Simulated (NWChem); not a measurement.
Excited-state calculation, with input and output: GeS

System: GeS (germanium sulfide (GeS)).
Method: TDA (B3LYP)/aug-pcseg-2, RKS (NWChem 7.3.0).

The run did not end well.

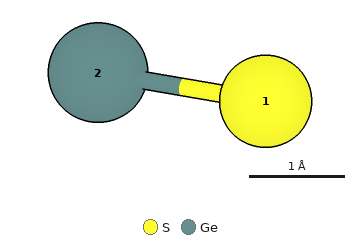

*The structure (ball-and-stick view, seen at a tilt; atoms are numbered from 1 in the order of the input). Sticks mark near contacts.*

## The input
```
start ges
title "GeS excited"
memory 2200 mb

geometry units angstrom noautosym nocenter noautoz
  S      0.000000     0.000000     0.000000
  Ge     0.000000     0.000000     2.012086
end

basis spherical bse
  * library aug-pcseg-2
end

dft
  xc b3lyp
  grid fine
  convergence energy 1e-08
  maxiter 100
  mulliken
  print low
end

tddft
  cis
  nroots 4
  notriplet
end

task tddft energy
```

Command:
```bash
nwchem ges.nw > ges.out
```

## Log
```
Northwest Computational Chemistry Package (NWChem) 7.3.0
             --------------------------------------------------------

           Job information
           ---------------

    nwchem branch   = 7.3.0
    use scalapack   = T
    input           = ges.nw
    prefix          = ges.
    data base       = ./ges.db
    status          = startup
    nproc           =        1

           Memory information
           ------------------

    heap     =     72089598 doubles =      550.0 Mbytes
    stack    =     72089595 doubles =      550.0 Mbytes
    global   =    144179200 doubles =     1100.0 Mbytes (distinct from heap & stack)
    total    =    288358393 doubles =     2200.0 Mbytes
    verify   = yes
    hardfail = no

           Directory information
           ---------------------

  0 permanent = .
  0 scratch   = .

                                NWChem Input Module
                                -------------------

                                    -----------

 Scaling coordinates for geometry "geometry" by  1.889725989
 (inverse scale =  0.529177249)

                             Geometry "geometry" -> ""
                             -------------------------

 Output coordinates in angstroms (scale by  1.889725989 to convert to a.u.)

  No.       Tag          Charge          X              Y              Z
 ---- ---------------- ---------- -------------- -------------- --------------
    1 S                   16.0000     0.00000000     0.00000000     0.00000000
    2 Ge                  32.0000     0.00000000     0.00000000     2.01208600

      Atomic Mass
      -----------

      S                 31.972070
      Ge                73.921900

 Effective nuclear repulsion energy (a.u.)     134.6556516411

            Nuclear Dipole moment (a.u.)
            ----------------------------
        X                 Y               Z
 ---------------- ---------------- ----------------
     0.0000000000     0.0000000000   121.6733185747

            XYZ format geometry
            -------------------
     2
 geometry
 S                     0.00000000     0.00000000     0.00000000
 Ge                    0.00000000     0.00000000     2.01208600

 ==============================================================================
                                internuclear distances
 ------------------------------------------------------------------------------
       center one      |      center two      | atomic units |  angstroms
 ------------------------------------------------------------------------------
    2 Ge               |   1 S                |     3.80229  |     2.01209
 ------------------------------------------------------------------------------
                         number of included internuclear distances:          1
 ==============================================================================

 Summary of "ao basis" -> "" (spherical)
 ------------------------------------------------------------------------------
       Tag                 Description            Shells   Functions and Types
 ---------------- ------------------------------  ------  ---------------------
 *                        aug-pcseg-2                 on all atoms

                                 NWChem DFT Module
                                 -----------------

                      Basis "ao basis" -> "ao basis" (spherical)
                      -----
  [basis functions not shown]

 Summary of "ao basis" -> "ao basis" (spherical)
 ------------------------------------------------------------------------------
       Tag                 Description            Shells   Functions and Types
 ---------------- ------------------------------  ------  ---------------------
 S                        aug-pcseg-2               16       50   6s5p3d2f
 Ge                       aug-pcseg-2               19       59   7s6p4d2f

  Caching 1-el integrals
   Time after variat. SCF:      4.0

     ---------------------------------------------
      Total Density - Mulliken Population Analysis
     ---------------------------------------------

    Atom       Charge   Shell Charges
 -----------   ------   -------------------------------------------------------
    1 S   16    16.95   2.01  0.40  1.57  1.03  0.92  0.01  5.92  0.90  2.81  1.27  0.03  0.00  0.03  0.03  0.00  0.00
    2 Ge  32    31.05   2.00  2.00  1.17  0.78  0.79  1.12  0.14  6.00  5.90  0.31  0.72  0.07 -0.01  9.72  0.32  0.04 -0.04  0.02 -0.01
   Time prior to 1st pass:      4.0

           Memory utilization after 1st SCF pass:
           Heap Space remaining (MW):       37.38            37377982
          Stack Space remaining (MW):       72.09            72088916

   convergence    iter        energy       DeltaE   RMS-Dens  Diis-err    time
 ---------------- ----- ----------------- --------- --------- ---------  ------
 d= 0,ls=0.0,diis     1  -2475.2842159478 -2.61D+03  1.51D-02  8.53D-01    10.2
 d= 0,ls=0.0,diis     2  -2474.7257242351  5.58D-01  1.35D-02  3.26D+00    16.2
 d= 0,ls=0.0,diis     3  -2475.3179614193 -5.92D-01  2.94D-03  2.62D-01    22.0
 d= 0,ls=0.0,diis     4  -2475.3577547258 -3.98D-02  7.85D-04  6.11D-03    27.9
 d= 0,ls=0.0,diis     5  -2475.3583230143 -5.68D-04  2.08D-04  1.04D-03    33.9
  Resetting Diis
 d= 0,ls=0.0,diis     6  -2475.3584887850 -1.66D-04  5.55D-05  3.83D-05    39.8
 d= 0,ls=0.0,diis     7  -2475.3584956682 -6.88D-06  1.49D-05  7.22D-07    45.7
 d= 0,ls=0.0,diis     8  -2475.3584954356  2.33D-07  1.09D-05  1.98D-06    51.6
 d= 0,ls=0.0,diis     9  -2475.3584957320 -2.96D-07  3.36D-06  2.59D-07    57.4
 d= 0,ls=0.0,diis    10  -2475.3584957728 -4.08D-08  1.94D-07  8.51D-10    63.5
 d= 0,ls=0.0,diis    11  -2475.3584957729 -9.78D-11  5.95D-08  6.14D-11    69.3

         Total DFT energy =    -2475.358495772864
      One electron energy =    -3714.183225121333
           Coulomb energy =     1208.989621599989
    Exchange-Corr. energy =     -104.820543892576
 Nuclear repulsion energy =      134.655651641056

 Numeric. integr. density =       47.999999992288

     Total iterative time =     65.2s

     ---------------------------------------------
      Total Density - Mulliken Population Analysis
     ---------------------------------------------

    Atom       Charge   Shell Charges
 -----------   ------   -------------------------------------------------------
    1 S   16    16.44   2.01  0.39  1.58  1.07  0.87  0.02  5.90  0.91  2.39  1.17  0.05  0.00  0.03  0.04  0.00  0.01
    2 Ge  32    31.56   2.00  2.00  1.18  0.77  0.93  0.97  0.09  6.00  5.90  0.48  1.05  0.13 -0.01  9.65  0.40  0.05 -0.04  0.02 -0.01

     -------------------------------------------
      Total Density - Lowdin Population Analysis
     -------------------------------------------

    Atom       Charge   Shell Charges
 -----------   ------   -------------------------------------------------------
    1 S   16    16.07   1.96  0.82  1.17  0.78  0.56  0.20  5.71  1.17  2.02  1.12  0.18  0.00  0.03  0.23  0.00  0.11
    2 Ge  32    31.93   2.00  2.00  1.14  0.82  0.60  0.57  0.22  5.98  5.56  0.84  1.01  0.45  0.05  9.40  0.62  0.26  0.16  0.05  0.19
                                NWChem TDDFT Module
                                -------------------

            General Information
            -------------------
           No. of orbitals :     218
            Alpha orbitals :     109
             Beta orbitals :     109
        Alpha frozen cores :       0
         Beta frozen cores :       0
     Alpha frozen virtuals :       0
      Beta frozen virtuals :       0
         Spin multiplicity :       1
    Number of AO functions :     109
        Use of symmetry is : off
      Symmetry adaption is : off
         Schwarz screening :  0.10D-08

              XC Information
              --------------
                  B3LYP Method XC Potential
              Hartree-Fock (Exact) Exchange   0.20
                 Slater Exchange Functional   0.80 local
             Becke 1988 Exchange Functional   0.72 non-local
       Lee-Yang-Parr Correlation Functional   0.81
           VWN I RPA Correlation Functional   0.19 local

             TDDFT Information
             -----------------
          Calculation type : Tamm-Dancoff TDDFT
         Wavefunction type : Restricted singlets
          No. of electrons :      48
           Alpha electrons :      24
            Beta electrons :      24
              No. of roots :       4
          Max subspacesize :    4800
            Max iterations :     100
               Target root :       1
           Target symmetry : none
      Symmetry restriction : off
                 Algorithm : Optimal
        Davidson threshold :  0.10D-03

            Memory Information
            ------------------
          Available GA space size is         144167319 doubles
          Available MA space size is         110610108 doubles
          Length of a trial vector is         2040
          Algorithm : Incore multiple tensor contraction
          Estimated peak GA usage is          29799995 doubles
          Estimated peak MA usage is              8400 doubles

    4 smallest eigenvalue differences (eV)
--------------------------------------------------------
  No. Spin  Occ  Vir  Irrep   E(Occ)    E(Vir)   E(Diff)
--------------------------------------------------------
    1    1   24   25 a        -0.285    -0.096     5.130
    2    1   24   26 a        -0.285    -0.096     5.130
    3    1   23   25 a        -0.285    -0.096     5.131
    4    1   23   26 a        -0.285    -0.096     5.131
--------------------------------------------------------

  Entering Davidson iterations

  Iter   NTrls   NConv    DeltaV     DeltaE      Time
  ----  ------  ------  ---------  ---------  ---------
    1      4       0     0.19E+00   0.10+100       44.1
    2      8       0     0.12E+00   0.60E-01       45.1
    3     12       0     0.27E-01   0.23E-01       45.2
    4     16       0     0.28E-02   0.56E-03       45.1
```

## What the run reported

| quantity | value |
| --- | --- |
| outcome | stopped at the time limit |
| hardware | 1 thread of Intel Xeon @ 2.50GHz (Skylake/Cascade Lake), 16 GiB of memory available, shared host |
| wall time | 4.2 min |
| peak memory | 0.12 GiB |

## Diagnosis

The run was cut off by its time limit, so the output is incomplete.
